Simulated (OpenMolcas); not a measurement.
# A workflow on NH2 (SMILES [NH2])

Wanted: a series of 9 runs (ROHF/3-21G, CASSCF(7,6)/3-21G, CASPT2(7,6)/3-21G, CASPT2[IPEA 0](7,6)/3-21G, SC-NEVPT2(7,6)/3-21G, PC-NEVPT2(7,6)/3-21G, MC-PDFT[tPBE](7,6)/3-21G, MRCI(7,6)/3-21G, and more) of NH2. 

The calculation is run with OpenMolcas 26.06.

1 further run of the same task is left out (set aside as unsound or not needed).

### 1 The system as given

NH2 has 3 atoms, charge 0, and is taken as a doublet. As SMILES, `[NH2]`. The N1–H2 distance was set to 1.268 Å, away from the relaxed value.

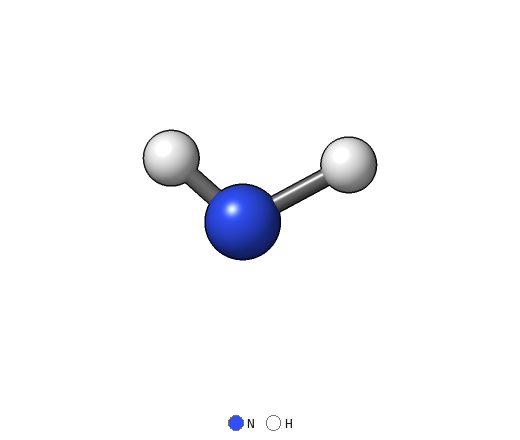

The structure, seen from a chosen angle (nitrogen blue, hydrogen white).

### 2 The energy at ROHF/3-21G (run 1)

File step1.inp:

```
&GATEWAY
  BasLib=$CurrDir
  Coord
  3
  bohr
  N      0.65211425    -0.81797929     0.27514790
  H      0.29400359     1.55006675     0.33030523
  H     -0.80286148    -1.67937315    -0.62749868
  Basis=3-21G
  Group=NoSym

&SEWARD

&SCF
  UHF
  Spin=2
  PrOrbitals=1 1

&RASSCF
  FileOrb=$Project.UnaOrb
  Spin=2
  Nactel=1 0 0
  Inactive=4
  Ras2=1
  OutOrbitals=Canonical
  OrbListing=Nothing
```

The basis set 3-21G is read from a file made from the Basis Set Exchange's data (not shown).

On the command line:

```sh
$ export MOLCAS_MEM=1860
$ pymolcas step1.inp > step1.log
```

Log:

```text
--- Start Module: gateway ---
[...]
--- Stop Module: gateway /rc=_RC_ALL_IS_WELL_ ---
[...]
      Basis functions           13
[...]
--- Start Module: scf ---
[...]
       Convergence after  13 Iterations
[...]
::    Total SCF energy                                -55.2165831979
[...]
      Total spin, S                                     0.5131567978
[...]
--- Stop Module: scf /rc=_RC_ALL_IS_WELL_ ---
--- Start Module: rasscf ---
[...]
      Number of active orbitals                  1
[...]
      Spin quantum number                      0.5
[...]
      Active orbitals                            1
[...]
      Number of CSFs                             1
[...]
      Number of root(s) required                 1
[...]
      Convergence after  6 iterations
[...]
      printout of CI-coefficients larger than  0.05 for root  1
      energy=     -55.213674
      conf/sym  1     Coeff  Weight
             1  u   1.00000 1.00000
      Natural orbitals and occupation numbers for root  1
      sym 1:   1.000000
      ************************************************************************************************************************
      *                                                    Final results                                                     *
[...]
::    RASSCF root number  1 Total energy:    -55.21367359
[...]
      Total electronic charge=    9.000000
      Total            charge=   -0.000000
[...]
      Dipole Moment (debye):
      Origin of the operator (angstrom)=    0.2847   -0.3827    0.1174
                   X= -1.7333E+00               Y=  8.0871E-01               Z= -8.7809E-01           Total=  2.1046E+00
      Quadrupole Moment (debye*angstrom):
[...]
--- Stop Module: rasscf /rc=_RC_ALL_IS_WELL_ ---
[...]
```

Run time: 2.2 s. Hardware: 1 thread of Arm Neoverse V1, shared host; peak memory 0.37 GiB.

### 3 A single-point energy at CASSCF(7,6)/3-21G (run 2)

File step2.inp:

```
&GATEWAY
BasLib=$CurrDir
Coord
3
bohr
N      0.65211425    -0.81797929     0.27514790
H      0.29400359     1.55006675     0.33030523
H     -0.80286148    -1.67937315    -0.62749868
Basis=3-21G
Group=NoSym
&SEWARD
&RASSCF
FileOrb=$CurrDir/step1.RasOrb
Spin=2
Nactel=7 0 0
Inactive=1
Ras2=6
OrbListing=Nothing
```

The basis set 3-21G is read from a file made from the Basis Set Exchange's data (not shown).

On the command line:

```sh
$ export MOLCAS_MEM=1860
$ pymolcas step2.inp > step2.log
```

Log:

```text
--- Start Module: gateway ---
[...]
--- Stop Module: gateway /rc=_RC_ALL_IS_WELL_ ---
--- Start Module: seward ---
[...]
      Basis functions           13
--- Stop Module: seward /rc=_RC_ALL_IS_WELL_ ---
--- Start Module: rasscf ---
[...]
      Number of active orbitals                  6
[...]
      Spin quantum number                      0.5
[...]
      Active orbitals                            6
[...]
      Number of CSFs                           210
[...]
      Number of root(s) required                 1
[...]
      Convergence after 11 iterations
[...]
      printout of CI-coefficients larger than  0.05 for root  1
      energy=     -55.273792
      conf/sym  111111     Coeff  Weight
             1  222u00   0.97780 0.95609
            14  2u2du0  -0.05432 0.00295
            37  220u02   0.09515 0.00905
            56  202u20   0.15432 0.02381
      Natural orbitals and occupation numbers for root  1
      sym 1:   1.996592   1.944573   1.976391   1.000000   0.057338   0.025106
      ************************************************************************************************************************
      *                                                    Final results                                                     *
[...]
::    RASSCF root number  1 Total energy:    -55.27379179
[...]
      Total electronic charge=    9.000000
      Total            charge=   -0.000000
[...]
      Dipole Moment (debye):
      Origin of the operator (angstrom)=    0.2847   -0.3827    0.1174
                   X= -1.6331E+00               Y=  6.6659E-01               Z= -8.3760E-01           Total=  1.9527E+00
      Quadrupole Moment (debye*angstrom):
[...]
--- Stop Module: rasscf /rc=_RC_ALL_IS_WELL_ ---
[...]
```

Wall time 1.9 s (1 thread of Arm Neoverse V1, shared host); peak memory 0.37 GiB.

### 4 A single-point energy at CASPT2(7,6)/3-21G (run 3)

File step3.inp:

```
* H2N CASPT2

&GATEWAY
 BasLib
 $CurrDir
 Coord
 3
 bohr
 N      0.65211425    -0.81797929     0.27514790
 H      0.29400359     1.55006675     0.33030523
 H     -0.80286148    -1.67937315    -0.62749868
 Basis
 3-21G
 Group
 NoSym

&SEWARD

&RASSCF
 FileOrb
 $CurrDir/step2.RasOrb
 Spin
 2
 Nactel
 7 0 0
 Inactive
 1
 Ras2
 6
 OrbListing
 Nothing

&CASPT2
 IPEA
 0.25
 Imaginary
 0.1
 Frozen
 1
```

The basis set 3-21G is read from a file made from the Basis Set Exchange's data (not shown).

On the command line:

```sh
$ export MOLCAS_MEM=1860
$ pymolcas step3.inp > step3.log
```

Log:

```text
--- Start Module: gateway ---
[...]
--- Stop Module: gateway /rc=_RC_ALL_IS_WELL_ ---
[...]
      Basis functions           13
[...]
--- Start Module: rasscf ---
[...]
      Number of active orbitals                  6
[...]
      Spin quantum number                      0.5
[...]
      Active orbitals                            6
[...]
      Number of CSFs                           210
[...]
      Number of root(s) required                 1
[...]
      Convergence after  5 iterations
[...]
      printout of CI-coefficients larger than  0.05 for root  1
      energy=     -55.273792
      conf/sym  111111     Coeff  Weight
             1  222u00  -0.97780 0.95610
            14  2u2du0   0.05431 0.00295
            37  220u02  -0.09514 0.00905
            56  202u20  -0.15432 0.02381
      Natural orbitals and occupation numbers for root  1
      sym 1:   1.996593   1.944575   1.976393   1.000000   0.057336   0.025103
      ************************************************************************************************************************
      *                                                    Final results                                                     *
[...]
::    RASSCF root number  1 Total energy:    -55.27379179
[...]
      Total electronic charge=    9.000000
      Total            charge=   -0.000000
[...]
      Dipole Moment (debye):
      Origin of the operator (angstrom)=    0.2847   -0.3827    0.1174
                   X= -1.6332E+00               Y=  6.6659E-01               Z= -8.3765E-01           Total=  1.9528E+00
      Quadrupole Moment (debye*angstrom):
[...]
--- Stop Module: rasscf /rc=_RC_ALL_IS_WELL_ ---
--- Start Module: caspt2 ---
[...]
 ###    WARNING: User changed nr of frozen orbitals.                         ###
 ###############################################################################
[...]
      E2 (Variational):          -0.0430625993
      Total energy:             -55.3168543860
[...]
      Reference weight:           0.98823
[...]
::    CASPT2 Root  1     Total energy:    -55.31685439
[...]
--- Stop Module: caspt2 /rc=_RC_ALL_IS_WELL_ ---
[...]
```

Wall time 1.9 s (1 thread of Arm Neoverse V1, shared host); peak memory 0.37 GiB.

Runs 4 to 8 aren't shown in full; the table further down has their settings and results.

### 5 The energy at MRACPF(7,6)/3-21G (run 9)

File step9.inp:

```
>>> EXPORT MOLCAS_PRINT=2

&GATEWAY
 BasLib=$CurrDir
 Coord
 3
 bohr
 N      0.65211425    -0.81797929     0.27514790
 H      0.29400359     1.55006675     0.33030523
 H     -0.80286148    -1.67937315    -0.62749868
 Basis=3-21G
 Group=NoSym

&SEWARD

&RASSCF
 FileOrb=$CurrDir/step2.RasOrb
 Spin=2
 Nactel=7 0 0
 Inactive=1
 Ras2=6
 OrbListing=Nothing

&MOTRA
 LumOrb
 Frozen=1

&GUGA
 Electrons=7
 Spin=2
 Inactive=0
 Active=6
 CIAll=1

&MRCI
 ACPF
```

The basis set 3-21G is read from a file made from the Basis Set Exchange's data (not shown).

On the command line:

```sh
$ export MOLCAS_MEM=1860
$ pymolcas step9.inp > step9.log
```

Log:

```text
--- Start Module: gateway ---
[...]
--- Stop Module: gateway /rc=_RC_ALL_IS_WELL_ ---
[...]
      Basis functions           13
[...]
      Number of active orbitals                  6
[...]
      Spin quantum number                      0.5
[...]
      Active orbitals                            6
[...]
      Number of CSFs                           210
[...]
      Number of root(s) required                 1
[...]
      Convergence after  5 iterations
[...]
      printout of CI-coefficients larger than  0.05 for root  1
      energy=     -55.273792
      conf/sym  111111     Coeff  Weight
             1  222u00  -0.97780 0.95610
            14  2u2du0   0.05431 0.00295
            37  220u02  -0.09514 0.00905
            56  202u20  -0.15432 0.02381
      Natural orbitals and occupation numbers for root  1
      sym 1:   1.996593   1.944575   1.976393   1.000000   0.057336   0.025103
      ************************************************************************************************************************
      *                                                    Final results                                                     *
[...]
::    RASSCF root number  1 Total energy:    -55.27379179
[...]
      Dipole Moment (debye):
      Origin of the operator (angstrom)=    0.2847   -0.3827    0.1174
                   X= -1.6332E+00               Y=  6.6659E-01               Z= -8.3765E-01           Total=  1.9528E+00
      Quadrupole Moment (debye*angstrom):
[...]
      *** WARNING: Default frozen orbitals is overwritten by user input.
      *** Default values:   1
[...]
--- Start Module: guga ---
[...]
--- Stop Module: guga /rc=_RC_ALL_IS_WELL_ ---
--- Start Module: mrci ---
[...]
       USE THE DEFAULT ACPF G-VALUE GFAC=  0.28571428571428570
[...]
    MR ACPF CALCULATION.
[...]
            REFERENCE CI ENERGY:   -55.27379179
[...]
        ACPF CORRELATION ENERGY:    -0.04909230
                    ACPF ENERGY:   -55.32288409
[...]
      Total electronic charge=    9.000000
      Total            charge=    0.000000
[...]
  ACPF State   1     Total energy:    -55.32288409
[...]
--- Stop Module: mrci /rc=_RC_ALL_IS_WELL_ ---
[...]
```

Run time: 2.3 s. Hardware: 1 thread of Arm Neoverse V1, shared host; peak memory 0.37 GiB.

### 6 All runs side by side

```csv
run,level,active rule,inactive,energy (Eh),dipole moment (D) of the reference,wall time
1,ROHF/3-21G,–,–,-55.213674,2.10,2.2 s
2,"CASSCF(7,6)/3-21G",full valence,1,-55.273792,1.95,1.9 s
3,"CASPT2(7,6)/3-21G",full valence,1,-55.316854,1.95,1.9 s
4,"CASPT2[IPEA 0](7,6)/3-21G",full valence,1,-55.317552,1.95,1.9 s
5,"SC-NEVPT2(7,6)/3-21G",full valence,1,-55.314637,1.95,1.9 s
6,"PC-NEVPT2(7,6)/3-21G",full valence,1,-55.315394,1.95,1.9 s
7,"MC-PDFT[tPBE](7,6)/3-21G",full valence,1,-55.449585,1.95,2 s
8,"MRCI(7,6)/3-21G",full valence,1,-55.322344,1.95,2.2 s
9,"MRACPF(7,6)/3-21G",full valence,1,-55.322884,1.95,2.3 s
```

### 7 What came out

| quantity | value |
| --- | --- |
| run 9, MRACPF(7,6)/3-21G: total energy | -55.32288 Eh |
| run 9, MRACPF(7,6)/3-21G: dipole moment (CASSCF density) | 1.95 D |

What this shows: Below the ROHF energy at the same shape and in the same basis (3-21G): CASSCF(7,6) -60.1 mEh; CASPT2(7,6) -103.2 mEh; CASPT2[IPEA 0](7,6) -103.9 mEh; SC-NEVPT2(7,6) -101.0 mEh; PC-NEVPT2(7,6) -101.7 mEh; MRCI(7,6) -108.7 mEh. Active-space methods hold only the correlation inside their space unless a perturbation or CI step follows. All runs together took 18 s, the longest 2.3 s.
